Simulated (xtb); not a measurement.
## C5O5W (charge −1): geometry relaxation (part 1 of 3)

System: C5O5W, charge −1, multiplicity 2.
Method: GFN2-xTB (xtb 6.7.1).

The geometry comes from this level: GFN2-xTB.

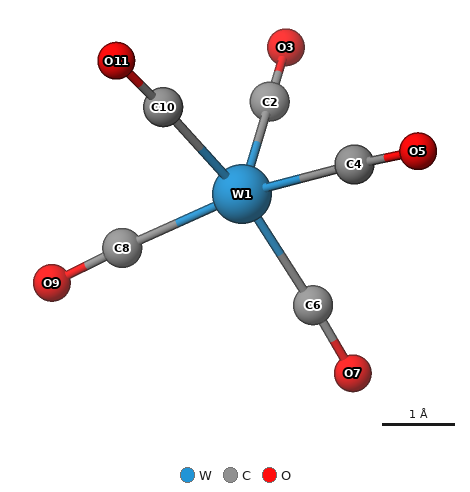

The structure as given in the input (ball-and-stick view, seen at a tilt; atoms are numbered from 1 in the order of the input). Sticks mark near contacts. Bond lengths as drawn: C–O 1.16 Å and C–W 1.97 to 1.99 Å.

### Input file (struc.tmol)
```
$coord
      0.002078698737      0.006330582517     -0.358197586923  w
      0.000869274017     -0.028950604229      3.365110899166  c
     -0.005669178374     -0.044200694055      5.561766340954  o
      3.729487890516      0.022355460054     -0.839473036343  c
      5.880884391619      0.031029302966     -1.273259668250  o
     -0.011791891018      3.731320924857     -0.857330948220  c
     -0.019577562651      5.879845042251     -1.306537745305  o
     -3.723402972395     -0.001020452107     -0.860562379893  c
     -5.871832603482     -0.009259658011     -1.309202259141  o
      0.009864370371     -3.717941663895     -0.845293392806  c
      0.009051788137     -5.869508240349     -1.277020223238  o
$end
```

### File .CHRG
```
-1
```

### File .UHF
```
1
```

Hardware: 1 thread of Intel Xeon @ 2.50GHz (Skylake/Cascade Lake), 189 GiB of memory available, shared host.

Command:
```bash
xtb struc.tmol --opt vtight --gfn2 --parallel 1 > xtb.out 2> xtb.err
```

### The program's output
```
* xtb version 6.7.1
   ID    Z sym.   atoms
    1   74 w      1
    2    6 c      2, 4, 6, 8, 10
    3    8 o      3, 5, 7, 9, 11

           -------------------------------------------------
          |                Calculation Setup                |
           -------------------------------------------------

          program call               : xtb struc.tmol --opt vtight --gfn2 --parallel 1
          coordinate file            : struc.tmol
          omp threads                :                     1

           -------------------------------------------------
          |                 G F N 2 - x T B                 |
           -------------------------------------------------

      * Hamiltonian:
        H0-scaling (s, p, d)           1.850000    2.230000    2.230000
        zeta-weighting                 0.500000
      * Dispersion:
        s8                             2.700000
        a1                             0.520000
        a2                             5.000000
        s9                             5.000000
      * Repulsion:
        kExp                           1.500000    1.000000
        rExp                           1.000000
      * Coulomb:
        alpha                          2.000000
        third order                    shell-resolved
        anisotropic                    true
        a3                             3.000000
        a5                             4.000000
        cn-shift                       1.200000
        cn-exp                         4.000000
        max-rad                        5.000000

          ...................................................
          :                      SETUP                      :
          :.................................................:
          :  # basis functions                  50          :
          :  # atomic orbitals                  49          :
          :  # shells                           23          :
          :  # electrons                        57          :
          :  max. iterations                   250          :
          :  Hamiltonian                  GFN2-xTB          :
          :  restarted?                      false          :
          :  GBSA solvation                  false          :
          :  PC potential                    false          :
          :  electronic temp.          300.0000000     K    :
          :  accuracy                    1.0000000          :
          :  -> integral cutoff          0.2500000E+02      :
          :  -> integral neglect         0.1000000E-07      :
          :  -> SCF convergence          0.1000000E-05 Eh   :
          :  -> wf. convergence          0.1000000E-03 e    :
          :  Broyden damping             0.4000000          :
          :  net charge                         -1          :
          :  unpaired electrons                  1          :
          ...................................................

 iter      E             dE          RMSdq      gap      omega  full diag
   1    -22.9077460 -0.229077E+02  0.210E+01    5.70       0.0  T
   2    -21.7212238  0.118652E+01  0.249E+01    0.22       1.0  T
   3    -29.9007062 -0.817948E+01  0.207E+01    0.26       1.0  T
   4    -32.4571761 -0.255647E+01  0.117E+01    0.56       1.0  T
   5    -33.6253444 -0.116817E+01  0.684E+00    0.67       1.0  T
   6    -33.9546015 -0.329257E+00  0.497E+00    0.94       1.0  T
   7    -33.8618295  0.927720E-01  0.670E+00    0.83       1.0  T
   8    -33.8181468  0.436827E-01  0.716E+00    0.83       1.0  T
   9    -33.9233373 -0.105190E+00  0.391E+00    0.82       1.0  T
  10    -34.0016939 -0.783566E-01  0.293E+00    0.91       1.0  T
  11    -34.0620749 -0.603811E-01  0.119E+00    1.04       1.0  T
  12    -34.0685896 -0.651467E-02  0.760E-01    1.05       1.0  T
  13    -34.0718906 -0.330100E-02  0.507E-01    1.08       1.0  T
  14    -34.0714029  0.487639E-03  0.545E-01    1.10       1.0  T
  15    -34.0720369 -0.633953E-03  0.301E-01    1.09       1.0  T
  16    -34.0731540 -0.111708E-02  0.297E-02    1.08       1.0  T
  17    -34.0731577 -0.369049E-05  0.179E-02    1.08       1.7  T
  18    -34.0731535  0.416527E-05  0.302E-02    1.08       1.0  T
  19    -34.0731519  0.156524E-05  0.257E-02    1.08       1.2  T
  20    -34.0731564 -0.444370E-05  0.187E-02    1.08       1.6  T
  21    -34.0731598 -0.344457E-05  0.499E-03    1.08       6.0  T
  22    -34.0731599 -0.548865E-07  0.411E-03    1.08       7.3  T
  23    -34.0731600 -0.117583E-06  0.229E-03    1.08      13.2  T
  24    -34.0731600 -0.534152E-07  0.955E-04    1.08      31.6  T
  25    -34.0731601 -0.328117E-08  0.403E-04    1.08      74.7  T

   *** convergence criteria satisfied after 25 iterations ***

         #    Occupation            Energy/Eh            Energy/eV
      -------------------------------------------------------------
         1        2.0000           -0.6102798             -16.6066
       ...           ...                  ...                  ...
        23        2.0000           -0.3068268              -8.3492
        24        2.0000           -0.3038709              -8.2687
        25        2.0000           -0.3038091              -8.2671
        26        2.0000           -0.2124635              -5.7814
        27        2.0000           -0.2124496              -5.7810
        28        2.0000           -0.2109041              -5.7390
        29        1.0000           -0.1517712              -4.1299 (HOMO)
        30                         -0.1119647              -3.0467 (LUMO)
        31                         -0.1118802              -3.0444
        32                         -0.1036310              -2.8199
        33                         -0.1032418              -2.8094
        34                         -0.1032073              -2.8084
       ...                                ...                  ...
        49                          1.1238358              30.5811
      -------------------------------------------------------------
                  HL-Gap            0.0398065 Eh            1.0832 eV
             Fermi-level           -0.1566593 Eh           -4.2629 eV

 SCC (total)                   0 d,  0 h,  0 min,  0.066 sec
 SCC setup                      ...        0 min,  0.000 sec (  0.343%)
 Dispersion                     ...        0 min,  0.016 sec ( 24.566%)
 classical contributions        ...        0 min,  0.000 sec (  0.041%)
 integral evaluation            ...        0 min,  0.006 sec (  9.837%)
 iterations                     ...        0 min,  0.033 sec ( 49.519%)
 molecular gradient             ...        0 min,  0.010 sec ( 15.117%)
 printout                       ...        0 min,  0.000 sec (  0.523%)

         :::::::::::::::::::::::::::::::::::::::::::::::::::::
         ::                     SUMMARY                     ::
         :::::::::::::::::::::::::::::::::::::::::::::::::::::
         :: total energy             -33.719883551495 Eh    ::
         :: gradient norm              0.000753674921 Eh/a0 ::
         :: HOMO-LUMO gap              1.083189468826 eV    ::
         ::.................................................::
         :: SCC energy               -34.073105133395 Eh    ::
         :: -> isotropic ES            0.104831946493 Eh    ::
         :: -> anisotropic ES          0.014379332641 Eh    ::
         :: -> anisotropic XC          0.004585818527 Eh    ::
         :: -> dispersion             -0.012645872500 Eh    ::
         :: repulsion energy           0.353221581900 Eh    ::
         :: add. restraining           0.000000000000 Eh    ::
         :: total charge              -1.000000000729 e     ::
         :::::::::::::::::::::::::::::::::::::::::::::::::::::

      -----------------------------------------------------------
     |                   =====================                   |
     |                        A N C O P T                        |
     |                   =====================                   |
     |               Approximate Normal Coordinate               |
     |                Rational Function Optimizer                |
      -----------------------------------------------------------
      -----------------------------------------------------------
     |                   =====================                   |
     |                        A N C O P T                        |
     |                   =====================                   |
     |               Approximate Normal Coordinate               |
     |                Rational Function Optimizer                |
      -----------------------------------------------------------

          ...................................................
          :                      SETUP                      :
          :.................................................:
          :   optimization level         verytight          :
          :   max. optcycles                   220          :
          :   ANC micro-cycles                  20          :
          :   degrees of freedom                27          :
          :.................................................:
          :   RF solver                   davidson          :
          :   write xtbopt.log                true          :
          :   linear?                        false          :
          :   energy convergence         0.1000000E-06 Eh   :
          :   grad. convergence          0.2000000E-03 Eh/α :
          :   maxmium RF displ.          1.0000000          :
          :   Hlow (freq-cutoff)         0.1000000E-01      :
          :   Hmax (freq-cutoff)         5.0000000          :
          :   S6 in model hess.         20.0000000          :
          ...................................................

generating ANC from exact Hessian ...
Using Lindh-Hessian (1995)
 Shifting diagonal of input Hessian by    9.5085348252635059E-003
 Lowest  eigenvalues of input Hessian
    0.000000    0.000000    0.000000    0.000000    0.000000    0.000000
    0.010000    0.010339    0.010392    0.010448    0.011397    0.011820
    0.012221    0.013785    0.014615    0.015418    0.015605    0.017049
 Highest eigenvalues
    0.490378    2.193951    2.195891    2.212628    2.217304    2.217976

........................................................................
.............................. CYCLE    1 ..............................
........................................................................

 iter      E             dE          RMSdq      gap      omega  full diag
   1    -34.0731601 -0.340732E+02  0.883E-05    1.08       0.0  T
   2    -34.0731601  0.731099E-09  0.200E-04    1.08     150.6  T
   3    -34.0731601 -0.831847E-09  0.496E-05    1.08     607.7  T
     SCC iter.                  ...        0 min,  0.004 sec
     gradient                   ...        0 min,  0.010 sec
 * total energy  :   -33.7198836 Eh     change       -0.6631140E-09 Eh
   gradient norm :     0.0007554 Eh/α   predicted     0.0000000E+00 (-100.00%)
   displ. norm   :     0.0266483 α      lambda       -0.5417076E-05
   maximum displ.:     0.0169480 α      in ANC's #9, #8, #7, ...

........................................................................
.............................. CYCLE    2 ..............................
........................................................................

 iter      E             dE          RMSdq      gap      omega  full diag
   1    -34.0730989 -0.340731E+02  0.510E-02    1.08       0.0  T
   2    -34.0730868  0.121772E-04  0.994E-02    1.08       1.0  T
   3    -34.0731004 -0.135944E-04  0.372E-02    1.08       1.0  T
   4    -34.0730984  0.201459E-05  0.421E-02    1.08       1.0  T
   5    -34.0731010 -0.268910E-05  0.606E-03    1.08       5.0  T
   6    -34.0731013 -0.286722E-06  0.376E-03    1.08       8.0  T
   7    -34.0731015 -0.158764E-06  0.145E-03    1.08      20.9  T
   8    -34.0731015 -0.573514E-08  0.985E-04    1.08      30.6  T
   9    -34.0731015  0.114344E-08  0.936E-04    1.08      32.2  T
     SCC iter.                  ...        0 min,  0.012 sec
     gradient                   ...        0 min,  0.010 sec
 * total energy  :   -33.7198546 Eh     change        0.2894607E-04 Eh
   gradient norm :     0.0034151 Eh/α   predicted    -0.2708384E-05 (-109.36%)
   displ. norm   :     0.0151806 α      lambda       -0.4114211E-04
   maximum displ.:     0.0124657 α      in ANC's #9, #8, #12, ...

........................................................................
.............................. CYCLE    3 ..............................
........................................................................

 iter      E             dE          RMSdq      gap      omega  full diag
   1    -34.0731842 -0.340732E+02  0.235E-02    1.08       0.0  T
   2    -34.0731830  0.128939E-05  0.254E-02    1.08       1.2  T
   3    -34.0731842 -0.126167E-05  0.227E-02    1.08       1.3  T
   4    -34.0731822  0.203234E-05  0.245E-02    1.08       1.2  T
   5    -34.0731846 -0.244691E-05  0.445E-03    1.08       6.8  T
   6    -34.0731847 -0.115984E-06  0.204E-03    1.08      14.8  T
   7    -34.0731848 -0.134886E-07  0.155E-03    1.08      19.4  T
   8    -34.0731848 -0.622038E-08  0.315E-04    1.08      95.6  T
   9    -34.0731848  0.198474E-08  0.478E-04    1.08      63.1  T
     SCC iter.                  ...        0 min,  0.012 sec
     gradient                   ...        0 min,  0.010 sec
 * total energy  :   -33.7198809 Eh     change       -0.2624917E-04 Eh
   gradient norm :     0.0011611 Eh/α   predicted    -0.2057568E-04 ( -21.61%)
   displ. norm   :     0.0506484 α      lambda       -0.2004373E-04
   maximum displ.:     0.0346616 α      in ANC's #10, #11, #2, ...

........................................................................
.............................. CYCLE    4 ..............................
........................................................................

 iter      E             dE          RMSdq      gap      omega  full diag
   1    -34.0729030 -0.340729E+02  0.134E-01    1.08       0.0  T
   2    -34.0727957  0.107255E-03  0.265E-01    1.08       1.0  T
   3    -34.0729221 -0.126399E-03  0.717E-02    1.08       1.0  T
   4    -34.0729129  0.918235E-05  0.107E-01    1.08       1.0  T
   5    -34.0729248 -0.118642E-04  0.988E-03    1.08       3.1  T
   6    -34.0729256 -0.760658E-06  0.640E-03    1.08       4.7  T
   7    -34.0729256 -0.840803E-07  0.379E-03    1.08       8.0  T
   8    -34.0729257 -0.684494E-07  0.100E-03    1.08      30.1  T
   9    -34.0729257  0.573905E-09  0.719E-04    1.08      41.9  T
  10    -34.0729257 -0.255737E-08  0.255E-04    1.08     118.3  T
     SCC iter.                  ...        0 min,  0.011 sec
     gradient                   ...        0 min,  0.010 sec
 * total energy  :   -33.7198269 Eh     change        0.5399847E-04 Eh
   gradient norm :     0.0029352 Eh/α   predicted    -0.1003457E-04 (-118.58%)
   displ. norm   :     0.0289200 α      lambda       -0.7994464E-04
   maximum displ.:     0.0218086 α      in ANC's #10, #11, #2, ...
```

The xtb run behind this (11 atoms in its input) took 0.66 s of wall time on one thread of Intel Xeon at 2.5 GHz (Skylake/Cascade Lake). The machine was shared with other jobs.
